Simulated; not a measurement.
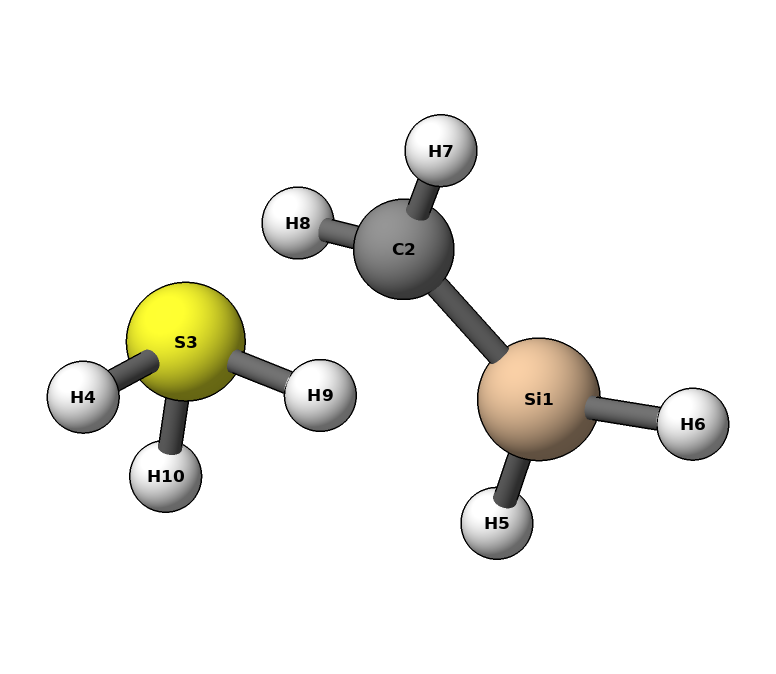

The questions are on Mulliken charges. Charge +1, singlet. The computed structure is the end point of a PBE0-D4/def2-TZVP optimisation. No frequency run is at hand to confirm it as a minimum. Level of theory: RKS PBE0-D4/def2-TZVP.

> Which atom carries the highest charge (most positive or least negative)?

H9, H10 (0.28 e).

> And the lowest?

C2 (−0.59 e).

Give the Mulliken charges atom by atom.

```json
{"atom": "Si1", "value (e)": "0.22"}
{"atom": "C2", "value (e)": "−0.59"}
{"atom": "S3", "value (e)": "0.05"}
{"atom": "H4", "value (e)": "0.23"}
{"atom": "H5", "value (e)": "0.06"}
{"atom": "H6", "value (e)": "0.06"}
{"atom": "H7", "value (e)": "0.20"}
{"atom": "H8", "value (e)": "0.20"}
{"atom": "H9", "value (e)": "0.28"}
{"atom": "H10", "value (e)": "0.28"}
```

Mulliken values depend strongly on the basis set and can even reverse the polarity of a bond.

The PBE0-D4/def2-TZVP run behind this (10 atoms in its input) needed 22 s on 2 threads of Arm Neoverse V2. The command was `dft run in.yaml --threads 2 --pin off --events-out ev --progress --plain --max-ram 4352MiB`. The host was shared, and the program was a development build.
